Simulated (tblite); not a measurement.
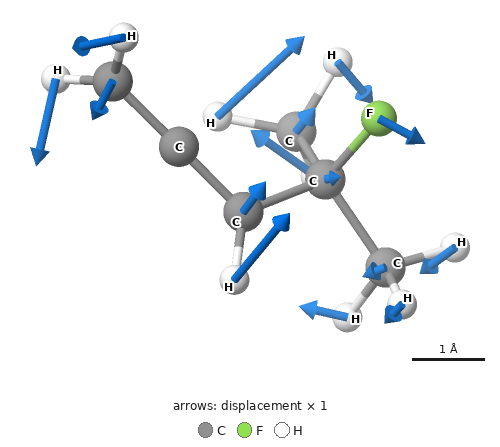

This is a relaxation of C$_{6}$H$_{9}$F. The starting structure is drawn; blue arrows show the displacements, at their true length. The two geometries are superimposed by the best rigid fit.

A ball-and-stick model, seen from a free direction.

These are results of GFN2-xTB geometry optimisation, gas phase (tblite), not measurements. 

**Which element moves most?**

Hydrogen: up to 1.77 Å, against 0.75 Å for fluorine.

**What did the optimiser do to the structure, and how much energy did it gain?**

The largest move after the best rigid fit is that of an H atom, 1.77 Å. Largest moves by element: H 1.77 Å, F 0.75 Å, C 0.72 Å. Near-neighbour distances that change, for instance: C–H 1.133 → 1.087 Å, C–H 1.048 → 1.082 Å, C–C 1.495 → 1.523 Å, C–C 1.318 → 1.293 Å. Bond angles that change, for instance: H–C–H 128.5° → 116.5°, C–C–H 126.6° → 114.6°, C–C–C 114.3° → 124.7°. Among other motions, groups turn about C–C by about 65°, C–C by about 50°. The energy falls by 0.522 eV in 170 geometry steps.

Time and hardware: the GFN2-xTB geometry optimisation behind this (16 atoms in its input) took 1.5 s on one thread of Arm Neoverse N1, with a peak memory of 0.18 GiB. The host was shared, so the time is rough.
